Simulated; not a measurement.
## The Bi2Te3 quintuple layer monolayer under a gate

How does the Bi2Te3 quintuple layer monolayer take up charge from its gate?

Program: an electronic-structure code. Level of theory: plane-wave DFT, PBE-D3(BJ), built-in PAW. Results are calculated unless marked as measured.

## Step 1: The starting structure

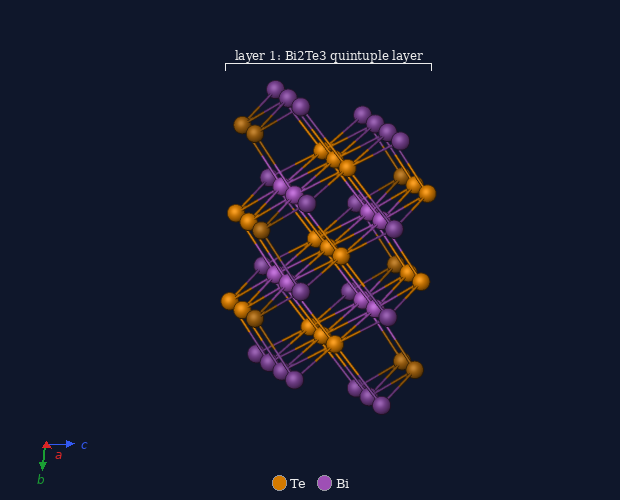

The starting structure, seen from the side, with the c axis across the page (tellurium orange, bismuth purple). 2×2×1 cells are drawn. Some periodic images of atoms are drawn too.

The cell holds 5 atoms: 3 Te and 2 Bi. Its edges and angles: a = 4.440 Å, b = 4.440 Å, c = 45.400 Å, α = 90.0°, β = 90.0°, γ = 120.0°. Vacuum lies along c.

## Step 2: Relaxing the slab

The starting cell is a guess, so the in-plane lattice and the atoms are relaxed first, with the slab cut off from its images along the normal.

input.yaml

```yaml
crystal:
  lattice:
    - [4.44, 0.0, 0.0]
    - [-2.22, 3.8451527928, 0.0]
    - [0.0, 0.0, 45.4000000022]
  atoms:
    - { symbol: Te, position: [0.3333333333, 0.6666666667, 0.4207048458] }
    - { symbol: Bi, position: [0.6666666667, 0.3333333333, 0.4570484581] }
    - { symbol: Te, position: [0.0, 0.0, 0.5] }
    - { symbol: Bi, position: [0.3333333333, 0.6666666667, 0.5429515419] }
    - { symbol: Te, position: [0.6666666667, 0.3333333333, 0.5792951542] }
  periodic: [true, true, false]
kpoints:
  mp_grid: { grid: [12, 12, 1] }
hamiltonian:
  xc: pbe
  dispersion: d3bj
scf:
  occupations: { method: fermi_dirac, width: 0.05 }
  convergence: { dr2_threshold: 1.0e-09 }
relax:
  f_tol: 0.004
  max_steps: 90
  cell: {}
output:
  write_potential: true
  write_density: true
  volumetric_format: npy
```

The run is started by

```
dft run input.yaml --threads 4 --pin off --max-ram 16384MiB --backend cpu --events-out ev --progress --plain --runs-dir out
```

Numbers of over 12 decimals in the logs are rounded to 6 here.

The program printed:

```text
Warning: relax.cell: scf.convergence.dr2_threshold = 1e-9 eV is looser than the 1.69010275792e-10 eV advised for a relaxation that steers and ends on the stress (1e-10 eV for each atom of the cell: 5, times the square of relax.cell.stress_2d_tol = 0.05 N/m over 17.2 Å (the atoms' height at the walk's start and 5 Å past either face), 2.907e-2 GPa, over a crystal's default 0.05). What an SCF threshold leaves in a stress goes as its square root, and in the free energy as the threshold itself, and one threshold admits the most on a small cell: [figures from the program's tests cut] Set scf.convergence.dr2_threshold to 1.69010275792e-10 eV or tighter. [rest of the remark cut]
Engine: dft, aarch64-unknown-linux-gnu
Pseudopotentials: kind: paw
Pseudopotential: Te, paw, valence charge 16, recommended cutoff 420 eV (normal), Te.paw
Pseudopotential: Bi, paw, valence charge 15, recommended cutoff 420 eV (normal), Bi.paw
Functional definition: PBE
  parameter kappa = 0.804
  parameter beta = 0.066725
  exchange = pbe_x(kappa = kappa, mu = beta*pi^2/3)
  correlation = pbe_c(beta = beta)
Crystal: 5 atoms, lattice volume = 775.091 Å³
Basis set: ecut = 420 eV, 15253 PW (Γ), exchange–correlation on 60×60×640 points (8 copies of the dense FFT grid, shifted against one another)
Bands: 47, of which v1, the nominal top of the filled ones, is band 39 counted from 1 (38 counted from 0)
Symmetry: 12 space group operations
Space group: P-3m1 (ITA 164), of the structure as read, at distance tolerance 9.2e-5 Å
k-points: 19 of 144
Non-local potential: Te, projectors of the file, l = 0: 2, l = 1: 2, l = 2: 2, l = 3: 2
Non-local potential: Bi, projectors of the file, l = 0: 2, l = 1: 2, l = 2: 2, l = 3: 2
PAW form: soft (Blöchl's): semilocal exchange-correlation on the pseudo side does not see the compensation charge
PAW one-centre angular grid: Te, 590 points (default); XC on 64 Gauss nodes
PAW one-centre angular grid: Bi, 590 points (default); XC on 64 Gauss nodes
Initial density: superposition of atomic densities (neutral atoms: chi_scale 0, normalization atom), corrected by the library's trained network
Initial wavefunctions: pseudopotential atomic-orbital guess
Functional: x = pbe(κ = 0.804, μ = 0.219515), c = pbe(β = 0.066725)
SCF iter   1: F=—  HF=-45735.836086 eV  |F-HF|=—  |Δ(HF+E_count)|=         —  Δρ=8.07e-4  dr2=6.33e-2  ethr=1.77e-3  ⟨swp⟩=20.0  Hψ=6012  notcnv=0  defer=3
preconditioner: auto → Resta (q_TF=auto, 1.861 Å⁻¹)  ε∞=1.7  [insulator: Δε(μ)=0.772 eV  Ē_g=8.364 eV  σ=0.050 eV  W_gap=1.00  n_scr=104 (ndim 8)  ℏωp=7.1 eV  f_vac=0.755  D(μ)=0.00/eV (n_scr^D=0)  ε∞_Penn≈1.7  vacuum switching on, ρ_ref=5.1e-3 e/Å³]
SCF iter   2: F=—  HF=-45735.855078 eV  |F-HF|=—  |Δ(HF+E_count)|=   1.90e-2  Δρ=1.51e-3  dr2=2.18e-1  ethr=8.11e-5  ⟨swp⟩=5.2  Hψ=2343  notcnv=0  defer=24
SCF iter   3: F=—  HF=-45735.832236 eV  |F-HF|=—  |Δ(HF+E_count)|=   2.28e-2  Δρ=2.09e-4  dr2=4.49e-4  ethr=8.11e-5  ⟨swp⟩=3.6  Hψ=1271  notcnv=0  defer=24
SCF iter   4: F=—  HF=-45735.833053 eV  |F-HF|=—  |Δ(HF+E_count)|=   8.16e-4  Δρ=1.02e-4  dr2=9.46e-5  ethr=5.76e-7  ⟨swp⟩=3.7  Hψ=1985  notcnv=0  defer=24
SCF iter   5: F=—  HF=-45735.833206 eV  |F-HF|=—  |Δ(HF+E_count)|=   1.54e-4  Δρ=4.18e-5  dr2=1.12e-5  ethr=1.21e-7  ⟨swp⟩=2.8  Hψ=1551  notcnv=0  defer=24
SCF iter   6: F=—  HF=-45735.833240 eV  |F-HF|=—  |Δ(HF+E_count)|=   3.35e-5  Δρ=8.57e-6  dr2=1.16e-6  ethr=1.44e-8  ⟨swp⟩=3.0  Hψ=1730  notcnv=0  defer=24
SCF iter   7: F=—  HF=-45735.833395 eV  |F-HF|=—  |Δ(HF+E_count)|=   1.55e-4  Δρ=2.51e-6  dr2=7.35e-8  ethr=1.49e-9  ⟨swp⟩=3.3  Hψ=1995  notcnv=0  defer=24
SCF iter   8: F=—  HF=-45735.833395 eV  |F-HF|=—  |Δ(HF+E_count)|=   1.36e-7  Δρ=7.86e-7  dr2=6.25e-9  ethr=9.43e-11  ⟨swp⟩=2.9  Hψ=1770  notcnv=0  defer=24
SCF iter   9: F=-45735.833395 eV  HF=-45735.833395 eV  |F-HF|=1.85e-9  |Δ(HF+E_count)|=   1.49e-8  Δρ=2.03e-7  dr2=4.08e-10  ethr=1.28e-12  ⟨swp⟩=12.8  Hψ=7242  notcnv=0
SCF 1 converged in 9 iterations: F = -45735.833395 eV  dr2 = 4.08e-10
  greatest PAW one-centre occupation: 0.998 electrons in one spin orbital (limit 2), on the Te atom at site 4 (counted from 0), in its partial waves of l = 2
relax step   1: F+E_penalty+E_count = -45735.83339470 eV  Δ(F+E_penalty+E_count) = +0.000e0 eV  max|allowed force component| = 2.955e-1 eV/Å  Δτ_max = 0.0000 Å  P = -0.192 N/m  Ω = 775.091 Å³  fix = [c, alpha, beta]  reactions: c +0.000 N/m  (9 SCF iters, accepted)
Crystal: 5 atoms, lattice volume = 762.653 Å³
Basis set: ecut = 420 eV, 15037 PW (Γ), exchange–correlation on 60×60×640 points (8 copies of the dense FFT grid, shifted against one another)
Initial density: handed on by an earlier stage of this run
Initial wavefunctions: those handed on with the density
iter 1 solved again at ethr=3.57e-5 eV; its pass at ethr=3.10e-3 eV (dr2=2.79e-2 eV) is discarded
SCF iter   1: F=—  HF=-45735.871264 eV  |F-HF|=—  |Δ(HF+E_count)|=         —  Δρ=2.23e-3  dr2=2.79e-2  ethr=3.57e-5  ⟨swp⟩=3.5  Hψ=6267  notcnv=0  defer=1
preconditioner: auto → Resta (q_TF=auto, 1.866 Å⁻¹)  ε∞=1.8  [insulator: Δε(μ)=1.019 eV  Ē_g=8.215 eV  σ=0.050 eV  W_gap=1.00  n_scr=104 (ndim 8)  ℏωp=7.1 eV  f_vac=0.746  D(μ)=0.00/eV (n_scr^D=0)  ε∞_Penn≈1.8  vacuum switching on, ρ_ref=4.9e-3 e/Å³]
SCF iter   2: F=—  HF=-45735.869975 eV  |F-HF|=—  |Δ(HF+E_count)|=   1.29e-3  Δρ=1.21e-3  dr2=1.35e-2  ethr=3.57e-5  ⟨swp⟩=2.8  Hψ=1473  notcnv=0
SCF iter   3: F=—  HF=-45735.874148 eV  |F-HF|=—  |Δ(HF+E_count)|=   4.17e-3  Δρ=7.29e-4  dr2=4.26e-2  ethr=1.73e-5  ⟨swp⟩=3.5  Hψ=1656  notcnv=0  defer=1  recentre
SCF iter   4: F=—  HF=-45735.870262 eV  |F-HF|=—  |Δ(HF+E_count)|=   3.89e-3  Δρ=2.25e-4  dr2=4.86e-4  ethr=1.73e-5  ⟨swp⟩=2.5  Hψ=1248  notcnv=0
SCF iter   5: F=—  HF=-45735.870374 eV  |F-HF|=—  |Δ(HF+E_count)|=   1.12e-4  Δρ=7.66e-5  dr2=3.63e-5  ethr=6.23e-7  ⟨swp⟩=2.9  Hψ=1653  notcnv=0
SCF iter   6: F=—  HF=-45735.870408 eV  |F-HF|=—  |Δ(HF+E_count)|=   3.38e-5  Δρ=1.56e-5  dr2=1.73e-6  ethr=4.65e-8  ⟨swp⟩=2.7  Hψ=1720  notcnv=0
SCF iter   7: F=—  HF=-45735.870563 eV  |F-HF|=—  |Δ(HF+E_count)|=   1.55e-4  Δρ=5.78e-6  dr2=1.39e-7  ethr=2.22e-9  ⟨swp⟩=3.7  Hψ=2004  notcnv=0
SCF iter   8: F=—  HF=-45735.870563 eV  |F-HF|=—  |Δ(HF+E_count)|=   2.07e-7  Δρ=8.89e-7  dr2=6.03e-9  ethr=1.79e-10  ⟨swp⟩=2.7  Hψ=1659  notcnv=0
SCF iter   9: F=-45735.870563 eV  HF=-45735.870563 eV  |F-HF|=3.35e-10  |Δ(HF+E_count)|=   8.39e-9  Δρ=1.98e-7  dr2=2.68e-10  ethr=1.28e-12  ⟨swp⟩=12.8  Hψ=7032  notcnv=0
SCF 2 converged in 9 iterations: F = -45735.870563 eV  dr2 = 2.68e-10
[...]
SCF iter   4: F=—  HF=-45735.886205 eV  |F-HF|=—  |Δ(HF+E_count)|=   2.28e-5  Δρ=5.81e-5  dr2=3.51e-5  ethr=5.16e-7  ⟨swp⟩=1.9  Hψ=1068  notcnv=0
SCF iter   5: F=—  HF=-45735.886246 eV  |F-HF|=—  |Δ(HF+E_count)|=   4.14e-5  Δρ=1.24e-5  dr2=1.13e-6  ethr=4.49e-8  ⟨swp⟩=2.4  Hψ=1283  notcnv=0
SCF iter   6: F=—  HF=-45735.886396 eV  |F-HF|=—  |Δ(HF+E_count)|=   1.50e-4  Δρ=2.37e-6  dr2=3.24e-8  ethr=1.45e-9  ⟨swp⟩=3.1  Hψ=1740  notcnv=0
SCF iter   7: F=—  HF=-45735.886396 eV  |F-HF|=—  |Δ(HF+E_count)|=   3.73e-8  Δρ=6.33e-7  dr2=3.57e-9  ethr=4.15e-11  ⟨swp⟩=3.1  Hψ=1842  notcnv=0
SCF iter   8: F=-45735.886396 eV  HF=-45735.886396 eV  |F-HF|=3.71e-10  |Δ(HF+E_count)|=   3.84e-9  Δρ=1.73e-7  dr2=2.71e-10  ethr=1.28e-12  ⟨swp⟩=11.9  Hψ=6774  notcnv=0
SCF 3 converged in 8 iterations: F = -45735.886396 eV  dr2 = 2.71e-10
relax step   3: F+E_penalty+E_count = -45735.88639585 eV  Δ(F+E_penalty+E_count) = -1.583e-2 eV  max|allowed force component| = 4.438e-2 eV/Å  Δτ_max = 0.0275 Å  P = -0.583 N/m  Ω = 755.479 Å³  energy of the carried Pulay correction = +7.677e-4 eV  fix = [c, alpha, beta]  reactions: c -0.000 N/m  (8 SCF iters, accepted)
[...]
relax step   4: F+E_penalty+E_count = -45735.89040007 eV  Δ(F+E_penalty+E_count) = -4.004e-3 eV  max|allowed force component| = 1.289e-2 eV/Å  Δτ_max = 0.0111 Å  P = -0.019 N/m  Ω = 746.436 Å³  energy of the carried Pulay correction = +1.128e-3 eV  fix = [c, alpha, beta]  reactions: c -0.000 N/m  (7 SCF iters, accepted)
[...]
relax step   5: F+E_penalty+E_count = -45735.89053849 eV  Δ(F+E_penalty+E_count) = -1.384e-4 eV  max|allowed force component| = 2.001e-3 eV/Å  Δτ_max = 0.0064 Å  P = +0.003 N/m  Ω = 745.225 Å³  energy of the carried Pulay correction = +1.177e-3 eV  fix = [c, alpha, beta]  reactions: c +0.000 N/m  (7 SCF iters, accepted)
Initial wavefunctions: pseudopotential atomic-orbital guess (no wavefunctions were taken with the density)
iter 1 solved again at ethr=2.38e-6 eV; its pass at ethr=3.10e-3 eV (dr2=1.86e-3 eV) is discarded
SCF iter   1: F=—  HF=-45735.889186 eV  |F-HF|=—  |Δ(HF+E_count)|=         —  Δρ=2.19e-5  dr2=6.44e-7  ethr=2.38e-6  ⟨swp⟩=5.0  Hψ=8623  notcnv=0
eigensolver tolerance schedule: the retry pair's looser diagonalisation over-reported the residual by 2881.34 of it (diagonalisation noise at an unbounded share of the residual, at the tolerance the schedule requests for it); recorded, not acted on — ethr = c·dr2/N_el stays at c = 1.0e-1
preconditioner: auto → Resta (q_TF=auto, 1.873 Å⁻¹)  ε∞=1.7  [insulator: Δε(μ)=1.069 eV  Ē_g=8.315 eV  σ=0.050 eV  W_gap=1.00  n_scr=104 (ndim 8)  ℏωp=7.2 eV  f_vac=0.747  D(μ)=0.00/eV (n_scr^D=0)  ε∞_Penn≈1.7  vacuum switching on, ρ_ref=5.0e-3 e/Å³]
SCF iter   2: F=—  HF=-45735.889374 eV  |F-HF|=—  |Δ(HF+E_count)|=   1.88e-4  Δρ=1.01e-5  dr2=1.31e-7  ethr=8.26e-10  ⟨swp⟩=5.5  Hψ=3048  notcnv=0
SCF iter   3: F=—  HF=-45735.889375 eV  |F-HF|=—  |Δ(HF+E_count)|=   2.27e-7  Δρ=2.25e-6  dr2=2.12e-8  ethr=1.69e-10  ⟨swp⟩=3.4  Hψ=1836  notcnv=0
SCF iter   4: F=—  HF=-45735.889375 eV  |F-HF|=—  |Δ(HF+E_count)|=   6.44e-9  Δρ=6.67e-7  dr2=6.73e-9  ethr=2.72e-11  ⟨swp⟩=3.7  Hψ=1790  notcnv=0
SCF iter   5: F=—  HF=-45735.889375 eV  |F-HF|=—  |Δ(HF+E_count)|=   2.20e-9  Δρ=4.45e-7  dr2=1.47e-8  ethr=8.63e-12  ⟨swp⟩=3.2  Hψ=1544  notcnv=0
SCF iter   6: F=—  HF=-45735.889375 eV  |F-HF|=—  |Δ(HF+E_count)|=   1.63e-9  Δρ=1.81e-7  dr2=1.34e-9  ethr=8.63e-12  ⟨swp⟩=1.4  Hψ=935  notcnv=0
SCF iter   7: F=-45735.889375 eV  HF=-45735.889375 eV  |F-HF|=3.64e-10  |Δ(HF+E_count)|=  1.75e-10  Δρ=4.64e-8  dr2=3.15e-11  ethr=1.28e-12  ⟨swp⟩=16.9  Hψ=7085  notcnv=0
SCF 6 converged in 7 iterations: F = -45735.889375 eV  dr2 = 3.15e-11
  greatest PAW one-centre occupation: 0.998 electrons in one spin orbital (limit 2), on the Te atom at site 2 (counted from 0), in its partial waves of l = 2
relax step   6: F+E_penalty+E_count = -45735.88937457 eV  Δ(F+E_penalty+E_count) = +1.164e-3 eV  max|allowed force component| = 2.098e-3 eV/Å  Δτ_max = 0.0000 Å  P = +0.002 N/m  Ω = 745.225 Å³  fix = [c, alpha, beta]  reactions: c +0.000 N/m  stress off target by 2.39e-3 N/m on what of the cell is left free  SCF on the basis re-selected at this cell (its energy is not comparable with the rows above)  (7 SCF iters)
basis re-selected at this cell: Δ(F+E_penalty+E_count) = +1.164e-3 eV, ΔP = -0.001 N/m vs the last step (what re-selecting the basis moved, of the pressure what is left beyond the Pulay correction that the steps carried, after the strain that the cell walked since its last selection, with what the two solves' SCF thresholds leave and, on support functions, any second-order correction that the steps lacked; it is no m [...]
WARN: The output density's exchange-correlation potential varies sharply where the density is thin. Do not read a vacuum level from v_tot or v_xc, or from such a field of the output density. On a cell that repeats whose density bears no net charge and no dipole along the vacuum's axis use v_es (v_loc + v_h of the components); under efield.dipole_correction with no amplitude use v_es + v_field, which holds any externa [...]
SCF converged after 7 iterations
Free energy (F): -45735.889375 eV
Harris-Foulkes:  -45735.889375 eV  (|F-HF|=3.64e-10)
Internal energy: -45735.889372 eV  (E = F + TS)
E sigma→0 (E₀):  -45735.889373 eV
Entropy (-TS):   -0.000002 eV (-0.000 meV/atom)
Fermi energy:    -4.774382 eV
--- Per-component energies (eV) ---
  E_band       = -2087.039463
  E_kinetic    = 1143.718387
  E_local      = -280162.039526  (includes V_loc(G=0)·N_el)
  E_nonlocal   = 192.042739
  E_hartree    = 139526.124767
  E_xc         = -675.987648
  E_vxc        = -601.127206  (∫ρ·V_xc dr)
  E_paw        = -35312.705443  (= ΣΔE_a)
  E_vpaw       = -1711.883053  (= ΣTr[D̂ρ^β])
  E_aug_tail   = -0.001417  (compensation charges beyond the density's cutoff)
  E_ewald      = 129554.740891
  E_disp       = -1.782122  (pairwise vdW)
  E_smearing   = -0.000002  (= −TS)
  E_closure    = 0.000000  (closes the sum)
  Σ components = -45735.889375   (vs F -45735.889375, Δ=0.00e0)
--- Forces (eV/Å), atoms counted from 1 ---
  atom   1  Te    -0.00000000     0.00000000    -0.00209762
  atom   2  Bi     0.00000000    -0.00000000     0.00093257
  atom   3  Te    -0.00000000    -0.00000000     0.00000000
  atom   4  Bi    -0.00000000     0.00000000    -0.00093257
  atom   5  Te     0.00000000    -0.00000000     0.00209762
  max |Σ_I F_I| component: 9.25e-18 eV/Å
--- 2D stress c σ (N/m, compression-positive) ---
        0.002394       0.000000      -0.000000
        0.000000       0.002394      -0.000000
       -0.000000      -0.000000       0.000000
  P = ½ c Tr σ = 0.0024 N/m
--- Band table (eV; the first three rows and the last of 19) ---
  k-point 0: bands = [... 35 lower, -6.1967, -5.8194, -5.6664, -5.6664, -4.3237, -3.7679, -3.7679, -2.9409, ... 4 higher]
  k-point 1: bands = [... 35 lower, -6.2495, -5.7494, -5.6281, -5.3976, -4.0998, -3.6738, -3.6568, -2.9672, ... 4 higher]
  k-point 2: bands = [... 35 lower, -6.5450, -5.7521, -5.6236, -5.4184, -3.8809, -3.4194, -3.3370, -2.5749, ... 4 higher]
  k-point 18: bands = [... 35 lower, -7.6760, -6.5466, -5.8307, -5.8307, -3.4650, -2.7946, -2.7946, -1.5100, ... 4 higher]
  the weakly bound empty levels are not read free of the cell's end (no_gap_told)
--- Relaxed structure (5 steps of the walk, 5 accepted, 1 SCFs on fresh bases) ---
  F+E_penalty+E_count = -45735.88937457 eV   max|allowed force component| = 2.098e-3 eV/Å   (the final SCF, on the basis selected at the relaxed cell)
  cell:  # Å, volume = 745.2253 Å³
    - [4.353620, 0.0, 0]
    - [-2.176810, 3.770346, 0]
    - [0, 0, 45.4000000022]
  atoms:
    - { symbol: Te, position: [0.333333, 0.666667, 0.416646] }
    - { symbol: Bi, position: [0.666667, 0.333333, 0.454921] }
    - { symbol: Te, position: [0, 0, 0.500000] }
    - { symbol: Bi, position: [0.333333, 0.666667, 0.545079] }
    - { symbol: Te, position: [0.666667, 0.333333, 0.583354] }
```

It took 70 s on 4 threads of Arm Neoverse V1, shared host; peak memory 1.5 GiB.

The steps of the relaxation:

```
step  energy less that of the first step (eV)  largest force component (eV/Å)  volume (Å³)
   1                                   0.0000                          0.2955       775.09
   2                                  -0.0372                          0.2159       762.65
   3                                  -0.0530                          0.0444       755.48
   4                                  -0.0570                          0.0129       746.44
   5                                  -0.0571                          0.0020       745.23
  6*                                  -0.0560                          0.0021       745.23
```

Relaxation steps marked * repeat the geometry before them on a plane-wave basis chosen anew for their cell, so energy and pressure can jump there.

The run keeps the 12 symmetry operations that it works with, so distortions that break them were not tested.

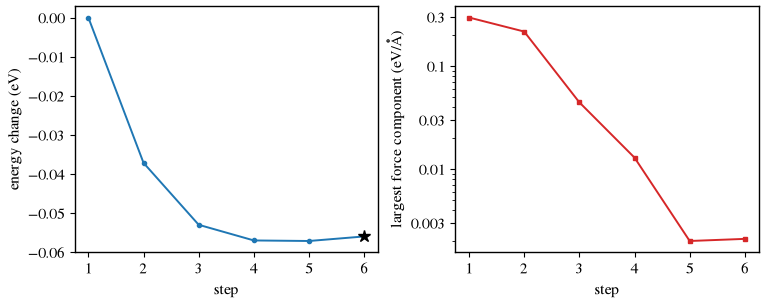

Energy and largest force along the relaxation. Stars mark steps on a basis chosen anew.

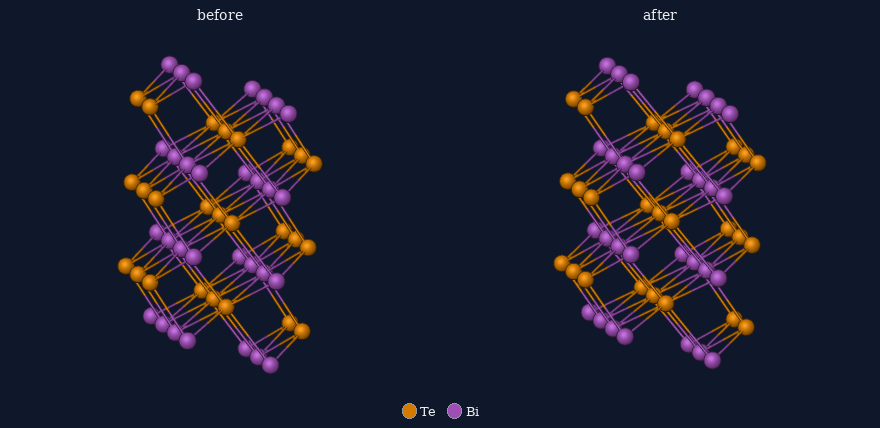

The structure before and after the relaxation, drawn at the same scale.

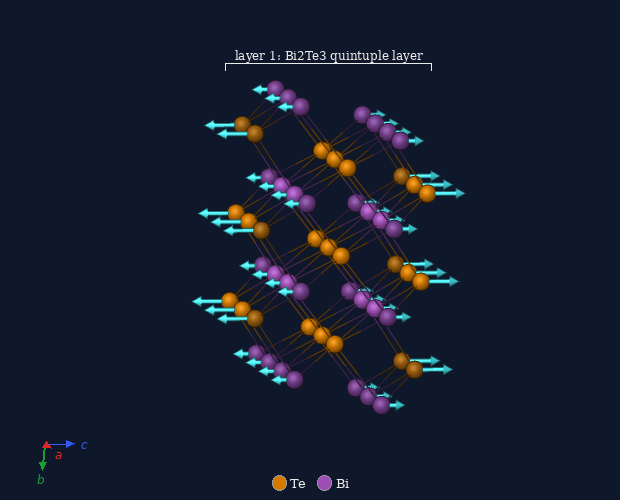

Displacements in the relaxation, exaggerated, measured against the changing cell; the longest in the cell stands for 0.18 Å. 2×2×1 cells are drawn. Some periodic images of atoms are drawn too.

```
cell as run  before  after  change
      a (Å)   4.440  4.354  -1.9 %
      b (Å)   4.440  4.354  -1.9 %
```

The atoms that moved most (Å, along periodic axes as changes of fractional coordinates times the final cell, across vacuum about the mean position):

```
atom     dx     dy      dz  length
 Te1  0.000  0.000  -0.184   0.184
 Te5  0.000  0.000   0.184   0.184
 Bi2  0.000  0.000  -0.097   0.097
 Bi4  0.000  0.000   0.097   0.097
```

The relaxed structure:

```xyz
5
Lattice="4.3536 0.0000 0.0000 -2.1768 3.7703 0.0000 0.0000 0.0000 45.4000" Properties=species:S:1:pos:R:3
Te    0.0000    2.5136   18.9157
Bi    2.1768    1.2568   20.6534
Te    0.0000    0.0000   22.7000
Bi    0.0000    2.5136   24.7466
Te    2.1768    1.2568   26.4843
```

The lattice constant a goes from 4.440 to 4.354 Å.

(Continued in part 2 of 3.)

[Logs are printed without paths, hosts, clocks, repeated set-up lines and the standing remarks that a program may print on its own settings, such as how far it seeks lower states.]

[Hosts, paths, dates, database ids (printed as entryN), source tags and the programs' standing remarks are cut or masked in the printed files.]

[Maps of the electrostatic potential energy from the program leave out the sawtooth potential of an applied field or a dipole correction, so their vacuum need not be flat; planar profiles and work functions include it.]
